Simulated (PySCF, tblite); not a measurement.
# C5H14AlNS: geometry, infrared bands and NMR shifts

Aim: predict the infrared bands and NMR shifts of C5H14AlNS (`C[N+]1(C)C[C@@H](CS)[AlH2-]1`).

The runs use tblite 0.8.0 and PySCF 2.14.0, with density-fitted response routines of our own; the level of theory stands in each step. All values are computed, except where a source is named. Atoms count from 0, in the outputs and in this text.

## (1) The molecule as given

22 atoms, charge 0, multiplicity 1; geometry from: force field or distance geometry start.

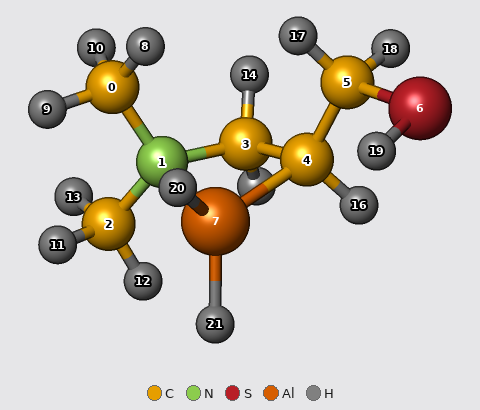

The starting geometry (carbon amber, nitrogen green, sulfur red, aluminium orange, hydrogen grey), atoms numbered; sticks join atoms by distance.

## (2) Optimising the geometry with GFN2-xTB

Job settings and geometry (Å):

```
{"job": {"kind": "relax", "xc": "GFN2-xTB", "basis": "xTB"}, "charge": 0, "multiplicity": 1}
C     -1.203600     0.879000     1.208700
N     -1.023800     0.152700    -0.027600
C     -2.273600    -0.290600    -0.543900
C     -0.081600     0.729900    -0.964800
C      1.169300    -0.119800    -0.711700
C      2.293000     0.536400    -0.004100
S      3.737400    -0.551900     0.222500
Al     0.069400    -1.431000     0.181100
H     -0.268100     0.980600     1.808000
H     -1.991700     0.352400     1.843000
H     -1.630300     1.878700     0.991000
H     -2.725700    -0.983400     0.230000
H     -2.203200    -0.820800    -1.497000
H     -2.995900     0.543700    -0.698500
H      0.133900     1.782200    -0.687800
H     -0.470600     0.658600    -1.968100
H      1.519600    -0.493400    -1.719000
H      1.978500     0.927700     0.980800
H      2.699700     1.391400    -0.618900
H      3.419300    -1.692100     0.990900
H      0.277700    -1.758300     1.697900
H     -0.440100    -2.652700    -0.713500
```

The run is started by

```sh
OMP_NUM_THREADS=1 python probes_run.py task.json out
```

The driver reads the jobs from task.json and runs them one after another.

Output:

```text
step      E/eV     max force
  0    -681.73892    2.977
  1    -682.08983    1.705
  2    -682.23967    0.859
  3    -682.32655    0.671
  4    -682.41329    0.649
  5    -682.46068    0.583
  6    -682.49228    0.379
  7    -682.51770    0.272
  8    -682.53776    0.332
  9    -682.55549    0.372
 10    -682.57213    0.266
 11    -682.58409    0.208
 12    -682.59093    0.176
 13    -682.59613    0.206
 14    -682.60159    0.190
 15    -682.60646    0.125
 16    -682.61000    0.127
 17    -682.61265    0.125
 18    -682.61539    0.133
 19    -682.61860    0.129
 20    -682.62190    0.141
 21    -682.62483    0.129
 22    -682.62748    0.124
 23    -682.63012    0.112
 24    -682.63281    0.115
 25    -682.63556    0.134
 26    -682.63862    0.155
 27    -682.64238    0.157
 28    -682.64656    0.129
 29    -682.65004    0.121
 30    -682.65245    0.101
 31    -682.65426    0.105
 32    -682.65573    0.090
 33    -682.65691    0.082
 34    -682.65772    0.064
 35    -682.65829    0.059
 36    -682.65882    0.058
 37    -682.65944    0.055
 38    -682.66020    0.076
 39    -682.66116    0.109
 40    -682.66225    0.104
 41    -682.66327    0.069
 42    -682.66398    0.054
 43    -682.66442    0.042
 44    -682.66475    0.048
 45    -682.66504    0.041
 46    -682.66529    0.034
 47    -682.66549    0.028
 48    -682.66567    0.026
 49    -682.66585    0.030
 50    -682.66603    0.031
 51    -682.66624    0.031
 52    -682.66649    0.038
 53    -682.66682    0.042
 54    -682.66716    0.046
 55    -682.66744    0.040
 56    -682.66764    0.030
 57    -682.66782    0.028
 58    -682.66799    0.030
 59    -682.66811    0.022
 60    -682.66819    0.024
 61    -682.66829    0.026
 62    -682.66848    0.038
 63    -682.66880    0.059
 64    -682.66925    0.068
 65    -682.66972    0.050
 66    -682.67014    0.047
 67    -682.67064    0.058
 68    -682.67139    0.091
 69    -682.67237    0.110
 70    -682.67333    0.082
 71    -682.67409    0.070
 72    -682.67475    0.068
 73    -682.67567    0.090
 74    -682.67725    0.126
 75    -682.67947    0.127
 76    -682.68143    0.089
 77    -682.68275    0.080
 78    -682.68204    0.156
 79    -682.68458    0.077
 80    -682.68528    0.058
 81    -682.68663    0.059
 82    -682.68742    0.063
 83    -682.68873    0.071
 84    -682.69018    0.069
 85    -682.69188    0.081
 86    -682.69329    0.090
 87    -682.69428    0.083
 88    -682.69506    0.054
 89    -682.69557    0.046
 90    -682.69608    0.040
 91    -682.69661    0.037
 92    -682.69694    0.033
 93    -682.69714    0.027
 94    -682.69730    0.027
 95    -682.69745    0.028
 96    -682.69759    0.026
 97    -682.69771    0.022
 98    -682.69783    0.023
 99    -682.69796    0.036
100    -682.69811    0.038
101    -682.69824    0.025
102    -682.69834    0.020
103    -682.69842    0.019
104    -682.69848    0.018
105    -682.69854    0.018
106    -682.69858    0.015
107    -682.69862    0.017
108    -682.69866    0.016
109    -682.69868    0.012
110    -682.69870    0.010
```

The steps of the relaxation: (not every step is listed)

```csv
step,energy from step 0 (eV),largest force (eV/Å)
0,0.0000,2.9775
1,-0.3509,1.7049
2,-0.5008,0.8590
3,-0.5876,0.6709
4,-0.6744,0.6487
5,-0.7218,0.5825
6,-0.7534,0.3788
7,-0.7788,0.2716
8,-0.7988,0.3317
17,-0.8737,0.1246
26,-0.8997,0.1546
35,-0.9194,0.0590
44,-0.9258,0.0479
53,-0.9279,0.0423
62,-0.9296,0.0380
71,-0.9352,0.0701
80,-0.9464,0.0581
89,-0.9566,0.0457
98,-0.9589,0.0230
105,-0.9596,0.0182
106,-0.9597,0.0148
107,-0.9597,0.0166
108,-0.9597,0.0162
109,-0.9598,0.0119
110,-0.9598,0.0100
```

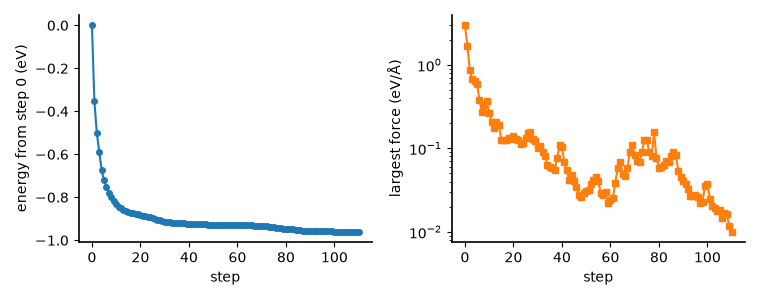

Energy and largest force along the relaxation.

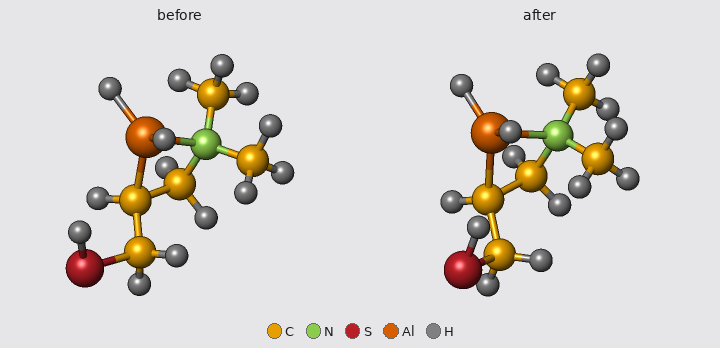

The geometry before (left) and after (right).

Distances of close pairs at the start and the end, largest changes first:

```csv
bond,before (Å),after (Å),change (Å)
N1–Al7,1.936,2.087,+0.152
C4–Al7,1.930,2.049,+0.119
S6–H19,1.411,1.336,-0.075
C0–H9,1.141,1.090,-0.050
C4–C5,1.481,1.525,+0.044
C2–H11,1.133,1.089,-0.044
Al7–H21,1.598,1.555,-0.042
C5–H18,1.129,1.093,-0.036
```

The end geometry stands in the next job.

## (3) Vibrational analysis with GFN2-xTB

Job settings and geometry (Å):

```
{"job": {"kind": "ir", "xc": "GFN2-xTB", "basis": "xTB"}, "charge": 0, "multiplicity": 1}
C     -0.969247     0.596558     1.253976
N     -1.060598    -0.073137    -0.032027
C     -2.428806    -0.057677    -0.526511
C     -0.112892     0.526278    -0.998440
C      1.243448    -0.172503    -0.761459
C      2.280048     0.724970    -0.093151
S      3.564625    -0.272109     0.752759
Al     0.225434    -1.708812     0.134488
H      0.042608     0.472607     1.645188
H     -1.656501     0.126394     1.957373
H     -1.202342     1.664192     1.178289
H     -3.091205    -0.504482     0.213529
H     -2.484959    -0.652164    -1.437349
H     -2.768042     0.962052    -0.738561
H     -0.080903     1.616779    -0.887652
H     -0.477657     0.294398    -1.999710
H      1.656197    -0.444254    -1.745101
H      1.842015     1.382361     0.659132
H      2.837478     1.341063    -0.803090
H      2.695697    -1.016567     1.442850
H      0.350823    -2.069007     1.645327
H     -0.415630    -2.717556    -0.860708
```

Output:

```text
mode    cm-1     km/mol
  1      37.1      0.49
  2      70.7      0.62
  3     122.7      0.82
  4     145.3      0.86
  5     213.7      0.16
  6     233.8     21.46
  7     236.2      0.74
  8     260.3      3.03
  9     270.7      9.68
 10     287.7      2.45
 11     330.5      3.75
 12     366.8      2.01
 13     429.0      0.29
 14     437.1     33.83
 15     455.5     16.18
 16     508.3     52.37
 17     565.7    125.43
 18     606.6    392.89
 19     714.8      6.58
 20     763.5    425.09
 21     794.0      4.03
 22     842.2     11.00
 23     898.2      7.52
 24     921.2     20.25
 25    1004.0     12.16
 26    1010.9     29.79
 27    1030.6      6.26
 28    1069.8      3.38
 29    1072.2     13.27
 30    1089.9      1.85
 31    1149.1     16.77
 32    1161.1      2.30
 33    1199.7      9.97
 34    1233.6     18.58
 35    1241.7      1.79
 36    1264.5      9.09
 37    1301.4      0.79
 38    1321.3     12.08
 39    1403.5      2.08
 40    1421.3      1.07
 41    1457.6      0.82
 42    1461.6      0.52
 43    1473.5      3.52
 44    1478.4      2.84
 45    1481.2      6.45
 46    1490.9     11.97
 47    1711.5    333.13
 48    1733.3    404.53
 49    2376.2    134.79
 50    2859.9     26.46
 51    2900.0     48.80
 52    2931.7     24.92
 53    2938.6     69.84
 54    2949.1     31.16
 55    2966.1     29.03
 56    2976.9     15.33
 57    2981.6     28.62
 58    3005.6     11.16
 59    3017.7     25.60
 60    3021.4     18.66
```

Which atoms move in the most intense modes:

```csv
cm⁻¹,km/mol,atoms
508,52.4,"C4 20 %, H20 18 %, Al7 12 %"
566,125.4,"C4 21 %, H20 17 %, H21 11 %"
607,392.9,"H20 31 %, H21 30 %, Al7 12 %, C4 11 %"
764,425.1,"H20 48 %, H21 39 %"
1712,333.1,H20 95 %
1733,404.5,H21 95 %
2376,134.8,H19 97 %
2939,69.8,H13 84 %
```

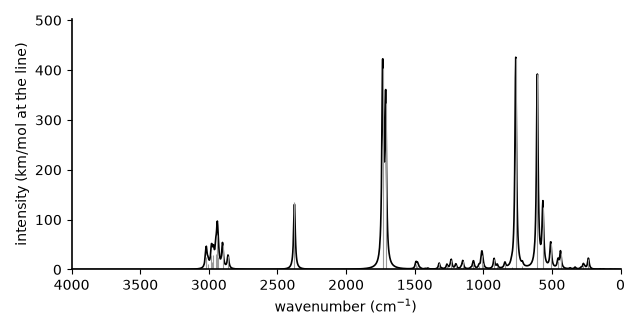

The infrared spectrum from these modes, unscaled. Lines are broadened to a width of 14 cm⁻¹ (Lorentzian).

## (4) Shielding tensors: PBE0/pcSseg-1

Settings changed since step 3:

```diff
@@ -1,2 +1,2 @@
-{"job": {"kind": "ir", "xc": "GFN2-xTB", "basis": "xTB"}, "charge": 0, "multiplicity": 1}
+{"job": {"kind": "nmr", "xc": "PBE0", "basis": "pcSseg-1"}, "charge": 0, "multiplicity": 1}
 C     -0.969247     0.596558     1.253976
```

Method: GIAO PBE0/pcSseg-1 NMR shielding, non-relativistic, gas phase.

Output:

```text
coarse grid: 18424 points
cycle   1  E = -893.6006644965  dE =  6.970e-01  |g| = 3.914e-01  |ddm| = 4.081e+00
cycle   2  E = -893.6015144669  dE = -8.500e-04  |g| = 4.105e-01  |ddm| = 8.896e-01
cycle   3  E = -893.6442440644  dE = -4.273e-02  |g| = 7.156e-02  |ddm| = 4.839e-01
cycle   4  E = -893.6454196928  dE = -1.176e-03  |g| = 2.788e-02  |ddm| = 1.172e-01
cycle   5  E = -893.6456065416  dE = -1.868e-04  |g| = 5.797e-03  |ddm| = 3.535e-02
cycle   6  E = -893.6456135516  dE = -7.010e-06  |g| = 2.029e-03  |ddm| = 6.022e-03
final grid: 165880 points
cycle   7  E = -893.6949591343  dE = -5.416e-05  |g| = 1.039e-02  |ddm| = 3.776e-02
cycle   8  E = -893.6949402705  dE =  1.886e-05  |g| = 1.336e-02  |ddm| = 2.436e-02
cycle   9  E = -893.6949867191  dE = -4.645e-05  |g| = 1.322e-03  |ddm| = 1.512e-02
cycle  10  E = -893.6949871150  dE = -3.959e-07  |g| = 2.496e-04  |ddm| = 1.404e-03
cycle  11  E = -893.6949871279  dE = -1.289e-08  |g| = 5.866e-05  |ddm| = 2.183e-04
cycle  12  E = -893.6949871285  dE = -6.289e-10  |g| = 2.489e-05  |ddm| = 7.817e-05
converged SCF energy = -893.6949871285

GIAO shielding tensors (ppm)
atom      isotropic    diamagn.    paramagn.     s11        s22        s33       span
  0 C      138.178     249.824    -111.646    110.061    129.628    174.845     64.784
  1 N      214.319     325.507    -111.188    185.905    207.257    249.795     63.890
  2 C      138.403     245.154    -106.751    107.871    122.526    184.811     76.940
  3 C      120.010     251.704    -131.694     88.975    112.869    158.187     69.212
  4 C      154.648     252.326     -97.678    125.358    156.141    182.444     57.085
  5 C      149.612     246.381     -96.769    123.906    151.860    173.070     49.164
  6 S      531.324    1054.105    -522.781    297.599    519.774    776.599    479.000
  7 Al     395.938     797.038    -401.100    366.940    395.096    425.777     58.837
  8 H       28.322      32.151      -3.828     23.998     28.645     32.324      8.326
  9 H       29.347      31.353      -2.006     25.698     26.606     35.737     10.039
 10 H       29.805      31.464      -1.660     26.717     27.103     35.593      8.876
 11 H       29.469      29.366       0.103     25.219     26.641     36.548     11.328
 12 H       28.947      30.078      -1.131     24.364     27.050     35.426     11.062
 13 H       29.508      29.413       0.095     25.918     26.697     35.909      9.991
 14 H       29.345      33.678      -4.333     24.516     30.035     33.483      8.967
 15 H       28.324      34.288      -5.964     23.240     29.748     31.984      8.744
 16 H       29.439      33.295      -3.856     24.169     30.744     33.404      9.234
 17 H       28.866      31.194      -2.329     23.845     29.324     33.427      9.582
 18 H       29.013      29.521      -0.508     23.826     27.933     35.280     11.454
 19 H       29.553      29.101       0.452     22.076     30.280     36.303     14.227
 20 H       27.172      30.788      -3.615     24.613     25.632     31.273      6.660
 21 H       27.363      31.471      -4.108     23.995     25.704     32.389      8.395
```

It took 85 s on 1 thread of Arm Neoverse V1, shared host; peak memory 1 GiB.

Shifts follow as δ = σ(reference) − σ, with reference shieldings (ppm) from runs at the same level and on the same kind of geometry: 1H TMS 31.72, 13C TMS 186.9, 15N NH3 267.7, 33S CS2 504, 27Al AlH4- 490.0. The references are single molecules in the gas phase, so shifts against H2O, NH3, PH3, H3PO4 or CFCl3 are not on the usual liquid scales and can be off by tens of ppm. Shifts against hydride references such as AlH4− lie on their own scale. Atoms listed in one row are averaged.

```csv
atoms,environment,σ (ppm),δ (ppm)
C3,sp3 CH2 bonded to N,120.0,66.9
C0,methyl carbon bonded to N,138.2,48.7
C2,methyl carbon bonded to N,138.4,48.5
C5,sp3 CH2 bonded to S,149.6,37.3
C4,sp3 CH bonded to Al,154.6,32.3
H20,"hydrogen on an aluminium bonded to C, N, in a 4-membered ring",27.17,4.54
H21,"hydrogen on an aluminium bonded to C, N, in a 4-membered ring",27.36,4.35
H15,hydrogen on an sp3 CH2 bonded to N,28.32,3.39
H17,hydrogen on an sp3 CH2 bonded to S,28.87,2.85
H18,hydrogen on an sp3 CH2 bonded to S,29.01,2.70
"H8, H9, H10",hydrogen on a methyl carbon bonded to N,29.16,2.56
"H11, H12, H13",hydrogen on a methyl carbon bonded to N,29.31,2.41
H14,hydrogen on an sp3 CH2 bonded to N,29.34,2.37
H16,hydrogen on an sp3 CH bonded to Al,29.44,2.28
H19,hydrogen on a thiol sulfur,29.55,2.16
N1,donor nitrogen of a Lewis adduct,214.3,53.4
S6,thiol sulfur,531,-28
Al7,"aluminium bonded to C, N, 2 H, in a 4-membered ring",395.9,94.0
```

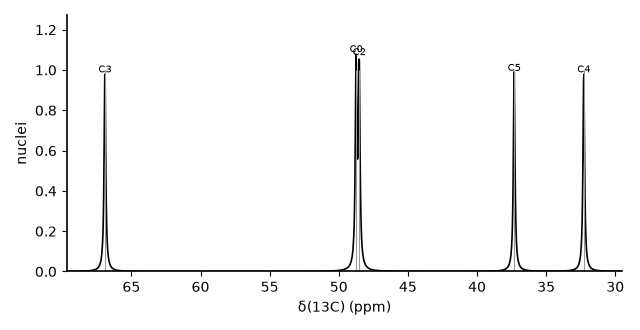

13C lines at the computed shifts, without couplings. Lines are broadened to a width of 0.14 ppm (Lorentzian).

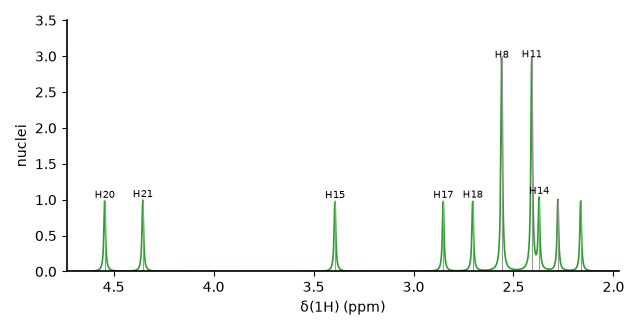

1H lines at the computed shifts, without couplings. Lines are broadened to a width of 0.01 ppm (Lorentzian).

Charges from the same density, by scheme (e):

```csv
atoms,Mulliken,IAO,Hirshfeld,ESP fit
C0,-0.10,-0.30,-0.06,-0.39
N1,-0.76,-0.20,-0.03,0.12
C2,-0.07,-0.31,-0.05,-0.51
C3,0.02,-0.16,-0.02,-0.12
C4,-0.57,-0.46,-0.18,-0.46
C5,-0.28,-0.31,-0.08,-0.11
S6,-0.14,-0.08,-0.08,-0.37
Al7,0.76,0.59,0.35,0.66
```

ESP fit charges:

C0 -0.39; N1 0.12; C2 -0.51; C3 -0.12; C4 -0.46; C5 -0.11; S6 -0.37; Al7 0.66; H8 0.16; H9 0.14; H10 0.15; H11 0.19; H12 0.17; H13 0.16; H14 0.09; H15 0.12; H16 0.14; H17 0.06; H18 0.19; H19 0.22; H20 -0.30; H21 -0.31

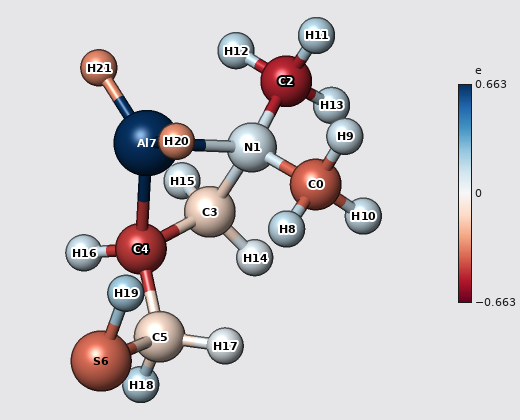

ESP fit charges, as colours on the atoms.

Mayer bond orders: C0–N1 0.91, N1–C2 0.93, N1–C3 0.86, C3–C4 0.97, C4–C5 0.98, C5–S6 1.03, C4–Al7 0.70, Al7–N1 0.34.

Ring of atoms N1, C3, C4, Al7: NICS(0) -5.8, NICS(1) -2.2, NICS(1)zz 0.4 ppm (means of both faces).

The fields below are evaluated on a grid from the run's orbitals.

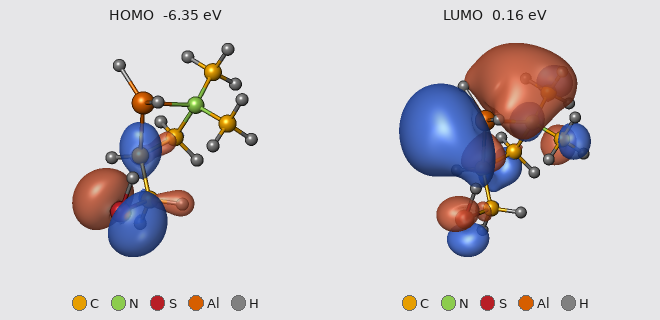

PBE0/pcSseg-1 orbitals near the gap, drawn at the value that encloses 70 % of each; the two colours are the two signs.

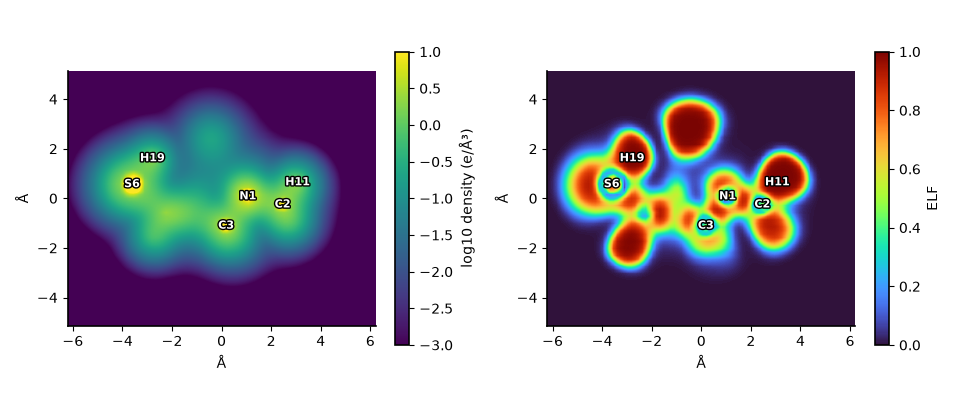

Density (left) and ELF (right) in a plane through or near 6 of the atoms.

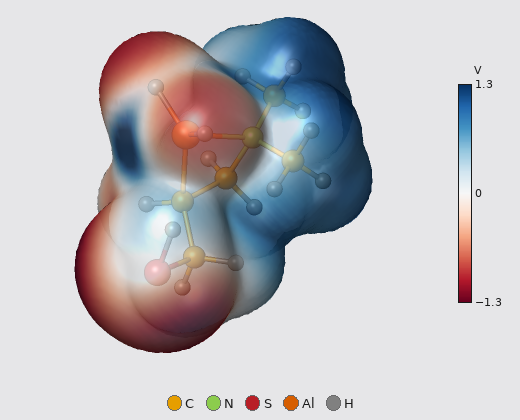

Electrostatic potential on the surface of density 0.002 e/bohr³; red is low, blue high. It runs from -1.30 V near S6 to 1.26 V near H11.

## (5) Outcome

| quantity | value |
| --- | --- |
| strongest single infrared mode (GFN2-xTB) | 764 cm⁻¹, 425 km/mol |
| zero-point energy (GFN2-xTB) | 109.6 kcal/mol |
| 13C shifts against TMS (PBE0/pcSseg-1) | 66.9, 48.7, 48.5, 37.3, 32.3 ppm |
| 1H shifts against TMS (PBE0/pcSseg-1, means over atoms taken as alike) | 4.54, 4.35, 3.39, 2.85, 2.70, 2.56, 2.41, 2.37, 2.28, 2.16 ppm |
| 15N shifts against NH3 (PBE0/pcSseg-1) | 53.4 ppm |
| 33S shifts against CS2 (PBE0/pcSseg-1) | -28 ppm |
| 27Al shifts against AlH4- (PBE0/pcSseg-1) | 94.0 ppm |
| surface potential, least and greatest | -1.30 V and 1.26 V |

In words: The optimisation took 110 steps and gained 0.960 eV; among the close pairs (by a distance rule), N1–Al7 changed most, from 1.936 to 2.087 Å. All 60 modes are real, so the xTB geometry is a minimum. The strongest single mode, at 764 cm⁻¹, moves mainly H20 and H21. GFN2-xTB is a fitted tight-binding method: band positions and strengths are rough. Its intensities can rank the bands wrongly. C3 (sp3 CH2 bonded to N) lies farthest downfield among carbon, at 66.9 ppm; pulled downfield by the heteroatom. At PBE0/pcSseg-1: The largest span, 479 ppm, is at S6, where the paramagnetic term is -523 ppm.
